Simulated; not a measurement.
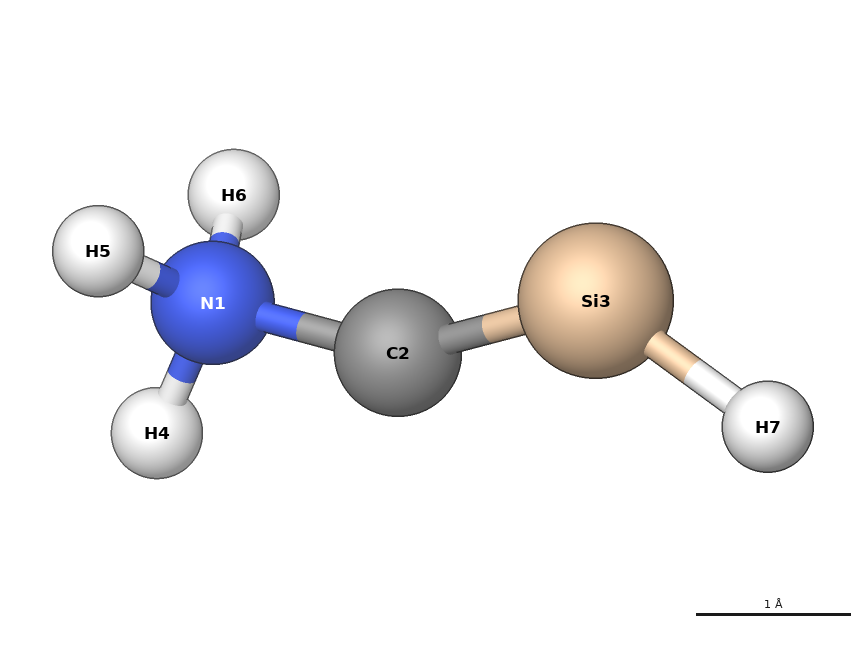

Atoms carry their numbers in the input. State: charge +1, singlet. The geometry was computed by an optimisation with PBE0-D4/def2-TZVP. No frequency run is at hand to confirm it as a minimum.

List the bonds and their lengths.

| bond | length (Å) |
| --- | --- |
| N1–C2 | 1.425 |
| N1–H4 | 1.028 |
| N1–H5 | 1.027 |
| N1–H6 | 1.027 |
| C2–Si3 | 1.614 |
| Si3–H7 | 1.474 |

Run time: the PBE0-D4/def2-TZVP run behind this (7 atoms in its input) needed 16 s of wall time on 2 threads of Arm Neoverse V1. The host was shared, and the program was a development build.
